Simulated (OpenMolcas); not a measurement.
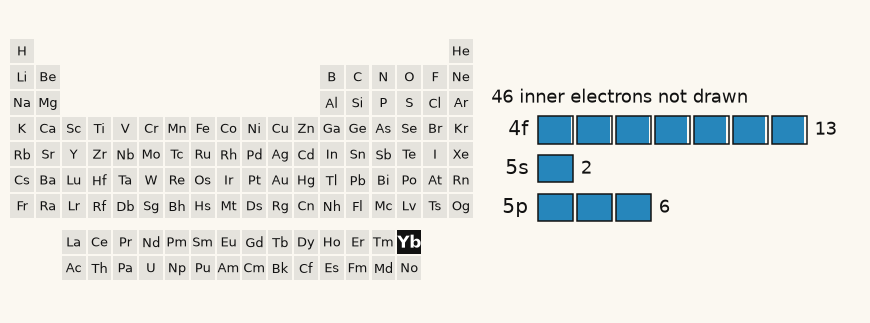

**Figure 1.** Left, the place of ytterbium in the periodic table; right, the outer shells of the leading configuration of the lowest level: a box for each of the 2l + 1 orbitals, shaded by the share of the shell that is filled, with the electron count at the right.

# Multiconfigurational calculation for Yb³⁺ complex

Yb³⁺ with 6 ligands (Cl; octahedron, 2.625 Å), embedded in Cs2NaYCl6 by model potentials and point charges, whose field is part of the energies. Computed at this level: state-averaged SS-CASPT2, IPEA shift 0.25, imaginary shift 0.1 hartree, closed shells 5s 5p of the metal and the valence shells of the ligands correlated, active space 13 electrons in the shell 4f, basis ANO-RCC-VDZP on the metal and ANO-RCC-VDZP on the ligands, DKH2 scalar Hamiltonian, spin-orbit coupling by RASSI with atomic mean-field integrals (OpenMolcas).

The input:
```
&GATEWAY
Basis set
Yb.ANO-RCC-VDZP.
Yb1 0.0 0.0 0.0 Angstrom
End of basis
Basis set
Cl.ANO-RCC-VDZP.
L1 2.625000 0.000000 0.000000 Angstrom
L2 0.000000 2.625000 0.000000 Angstrom
L3 0.000000 0.000000 2.625000 Angstrom
End of basis
Basis set
Na.EMB-AIMP.Al-Abdalla.7s4p.1s1p.ECP.Cs2NaYCl6.
PseudoCharge
* 3 symmetry-unique lattice sites within 7.6 angstrom
End of basis
Basis set
Cs.EMB-AIMP.Al-Abdalla.0s.0s.ECP.Cs2NaYCl6.
PseudoCharge
* 4 symmetry-unique lattice sites within 7.6 angstrom
End of basis
Basis set
Cl.EMB-AIMP.Al-Abdalla.0s.0s.ECP.Cs2NaYCl6.
PseudoCharge
* 12 symmetry-unique lattice sites within 7.6 angstrom
End of basis
Basis set
Y.EMB-AIMP.Al-Abdalla.0s.0s.ECP.Cs2NaYCl6.
PseudoCharge
* 6 symmetry-unique lattice sites within 7.6 angstrom
End of basis
Symmetry
XYZ
AngMom=0.0 0.0 0.0
AMFI
RICD
XField
1564 Angstrom 0
* Evjen-weighted lattice charges
&SEWARD
&RASSCF
FileOrb=start.orb
Symmetry=2
Spin=2
nActEl=13 0 0
Inactive=42 39
Ras2=0 7
CIRoot=7 7 1
SDav=7
CIMx=300
Iter=150 100
PrWF=0.3
OrbListing=Nothing
MaxOrb=0
LevShft=1.0
>>> COPY $Project.JobIph JOB001
&RASSI
NrOfJobIphs=1 7
1 2 3 4 5 6 7
IphNames
JOB001
EJob
SpinOrbit
DIPRint=1.0
SOCoupling=1000.0
Subsets=2
Property=9
'ANGMOM' 1 'ANGMOM' 2 'ANGMOM' 3 'MLTPL  1' 1 'MLTPL  1' 2 'MLTPL  1' 3
'AMFI' 1 'AMFI' 2 'AMFI' 3
SOProperty=3
'ANGMOM' 1 'ANGMOM' 2 'ANGMOM' 3
>>> COPY JOB001 $Project.JobIph
&CASPT2
Multistate=7 1 2 3 4 5 6 7
NoMult
Frozen=29 24
IPEA=0.25
Imaginary=0.1
MaxIter=60
WThr=0.0 0.3 0.05
PrWF=0.5
NoMix
```

The file start.orb holds starting orbitals from an earlier step. A driver script formed the levels outside the program, from RASSI's spin-orbit matrix and the CASPT2 energies (for multi-state variants, the effective Hamiltonian), averaged over the components of each term or state. The log and the time are those of the CASPT2 step.

Hardware: 1 thread of Arm Neoverse V2, 128 GiB of memory available, shared host.

Run as:
```bash
OMP_NUM_THREADS=1 MOLCAS_MEM=2457 MOLCAS_PROJECT=a pymolcas a.inp > a.log  # once for each step of the input, in one work folder
```

The program's output (extracts):
```
--- CASPT2 ---
Orbital specifications:
      -----------------------

      Symmetry species                           1   2
                                                ag  au
      Frozen orbitals                           29  24
      Inactive orbitals                         13  15
      Active orbitals                            0   7
      Secondary orbitals                        60  52
      Deleted orbitals                           0   0
      Number of basis functions                102  98
Type of calculation                        SS-CASPT2
      Fock operator                              state-specific
      IPEA shift                                 0.25
      Real shift                                 0.00
      Imaginary shift                            0.10
      The input orbitals will be transformed to quasi-canonical
Reference energy:      -16813.2720435421
      E2 (Non-variational):      -1.7662526088
      Shift correction:          -0.0019467935
      E2 (Variational):          -1.7681994023
      Total energy:          -16815.0402429444
      Residual norm:              0.0000003042
      Reference weight:           0.66182
      Contributions to the CASPT2 correlation energy
      Active & Virtual Only:         -0.4777508247
      One Inactive Excited:          -0.2216867133
      Two Inactive Excited:          -1.0668150708
Reference energy:      -16813.2720435420
      E2 (Non-variational):      -1.7662505036
      Shift correction:          -0.0019467269
      E2 (Variational):          -1.7681972304
      Total energy:          -16815.0402407725
      Residual norm:              0.0000003061
      Reference weight:           0.66182
      Contributions to the CASPT2 correlation energy
      Active & Virtual Only:         -0.4777509837
      One Inactive Excited:          -0.2216883417
      Two Inactive Excited:          -1.0668111782
::    CASPT2 Root  1     Total energy: -16815.04024294
::    CASPT2 Root  2     Total energy: -16815.04024077
::    CASPT2 Root  3     Total energy: -16815.04022414
::    CASPT2 Root  4     Total energy: -16815.03842414
::    CASPT2 Root  5     Total energy: -16815.03842532
::    CASPT2 Root  6     Total energy: -16815.03840454
::    CASPT2 Root  7     Total energy: -16815.03734624
```

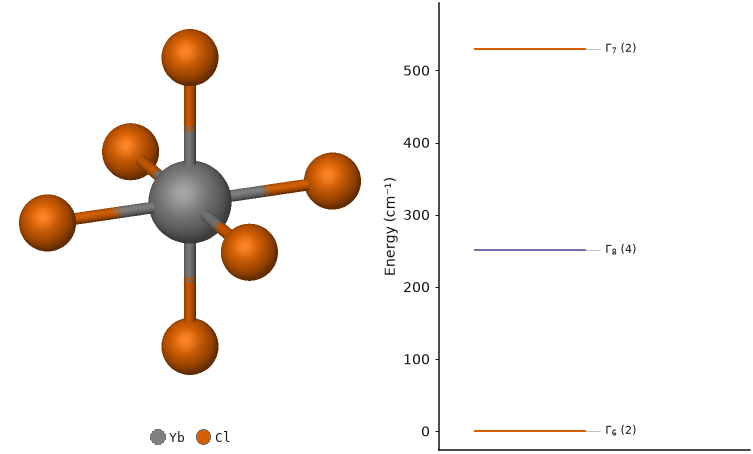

**Figure 2.** Yb³⁺ (4f¹³) as a dopant in Cs₂NaYCl₆, a cluster with its 6 nearest Cl⁻ at 2.625 Å (octahedron) embedded in model potentials and point charges; the geometry was set, not optimised, and its levels. Labels give the representation in O, Td, D4 or D3 as the site allows (double group for half-integer spin) where it could be assigned and, in brackets, the degeneracy; spin-free states, where drawn, share the zero of the spin-orbit levels. The ground level is Γ₆, a Kramers doublet, 100 % from states of spin multiplicity 2, effective J = 3.50, with |mJ| = 1/2 the largest share (58 %). Its principal g values are 2.66, 2.66 and 2.66, isotropic. The next level lies at 251 cm⁻¹ (Γ₈). The lowest J multiplet spreads over 530 cm⁻¹.

Results in brief:

```tsv
quantity	value
outcome	converged
energy of the lowest spin-free term	−16815.04024 hartree
energy of the lowest spin-orbit level	−16815.06064 hartree
CASPT2 correlation energy	−1.7682 hartree
largest spread among components of a term	4.6 cm⁻¹
lowest reference weight	0.662
wall time	54 s
peak memory	0.6 GiB
```

Remarks:

To bear in mind: the geometry is set by hand, with no relaxation.
